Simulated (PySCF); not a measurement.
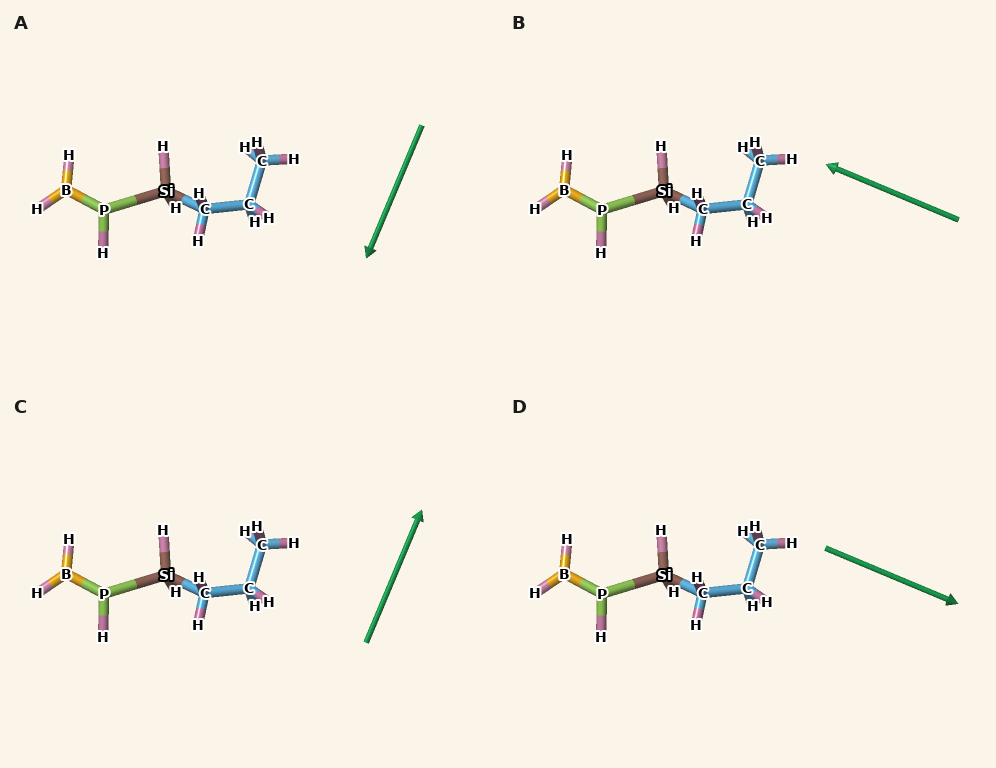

The same molecule four times, each with an arrow. The computed structure is the end point of a PBE0-D3(BJ)/def2-SVP optimisation. No frequency run is at hand to confirm it as a minimum. Level of theory: PBE0/pcSseg-1 in tetrahydrofuran (IEF-PCM) (PySCF 2.14.0).

> Which arrow points along the dipole moment, from the negative to the positive end?

D. The dipole moment is 2.45 D.

Cost: the PBE0/pcSseg-1 NMR shielding run behind this (18 atoms in its input) took 28 s (wall time) on one thread of Arm Neoverse V1, with a peak memory of 0.96 GiB. The host was shared, so the time is rough.
